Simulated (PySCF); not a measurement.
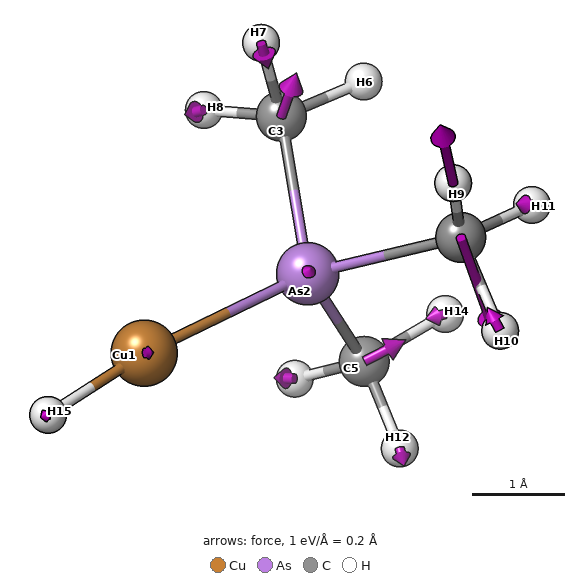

Starting geometry of C$_{3}$H$_{10}$AsCu with the computed forces as purple arrows. The picture is a ball-and-stick view, seen from a free direction.

The start comes from GFN2-xTB. Its atoms were then displaced at random by about 0.03 Å.

Computed with PySCF, PBE0-D3(BJ)/def2-SVP geometry optimisation, gas phase. 

What follows when this structure is relaxed?

It isn't relaxed: the largest force vector, on a C atom, is 7.93 eV/Å. The final displacements follow the starting forces only in part (cosine between the two patterns 0.57). The largest move after the best rigid fit is that of a C atom, 0.10 Å. Largest moves by element: C 0.10 Å, Cu 0.09 Å, H 0.08 Å, As 0.04 Å. Some distances before and after: C–H 0.986 → 1.099 Å, C–H 1.168 → 1.099 Å, As–C 1.994 → 1.944 Å, Cu–H 1.483 → 1.527 Å. Among the angles between lasting bonds that change: H–C–H 101.0° → 109.6°, As–C–H 116.6° → 109.1°, H–C–H 102.6° → 108.4°. Over 5 geometry steps the energy falls by 16.3 kcal/mol.

Cost: a run of the PBE0-D3(BJ)/def2-SVP geometry optimisation behind this (15 atoms in its input) took 82 s of wall time on one thread of Arm Neoverse V1, with a peak memory of 0.61 GiB. The host was shared, so the time is rough.
